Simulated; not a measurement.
C2H3FNSi (doublet)

```xyz
8

C    -0.7201   -0.6947    0.6146
Si    0.6482    0.5374    0.4074
F     2.0731   -0.1686    0.5492
C     0.5858    1.2708   -1.2859
N     0.5011    1.8297   -2.2920
H    -0.5897   -1.5110   -0.1019
H    -0.7237   -1.1073    1.6247
H    -1.6824   -0.2134    0.4281
```

Geometry: PBE0-D4/def2-TZVP.

The calculation used an electronic-structure code, UKS PBE0-D4/def2-TZVPP.

**What can the converged electron density, electron localisation function and spin density tell about the bonding?**

C–N (1.15 Å): ρ is about 3.7 e/Å³ halfway; the ELF peaks at about 0.85 between the atoms: a multiple bond.
C–Si (1.85 Å): ρ is about 0.95 e/Å³ halfway; the ELF peaks at about 0.95 between the atoms, as expected for a shared electron pair.
C–H (1.09 Å): the density is about 2 e/Å³ at the midpoint; the ELF climbs to about 1 towards the hydrogen, as it does in any bond to H; a covalent bond by its length.
The unpaired spin (1 electron) lies mostly on Si2 (about 0.7), in electrons by Hirshfeld's partition.

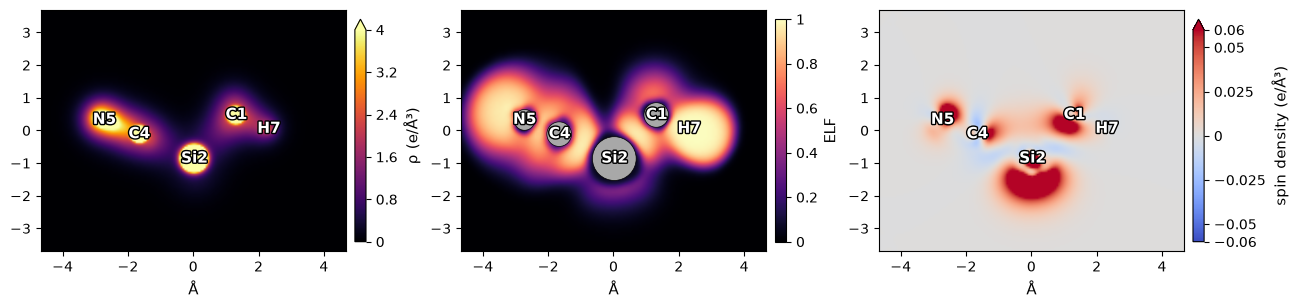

Computed electron density, electron localisation function and spin density on the plane of atoms C1, Si2 and C4, in this order. Grey discs cover the atomic cores in the ELF map. 

The PBE0-D4/def2-TZVPP single point behind this (8 atoms in its input) needed 2.8 s of wall time on 4 threads of Intel Xeon at 2.8 GHz. The command was `dft run in.yaml --threads 4 --pin off --events-out ev --progress --plain --max-ram 10444MiB`. The host was shared with other jobs. The program was a development build.
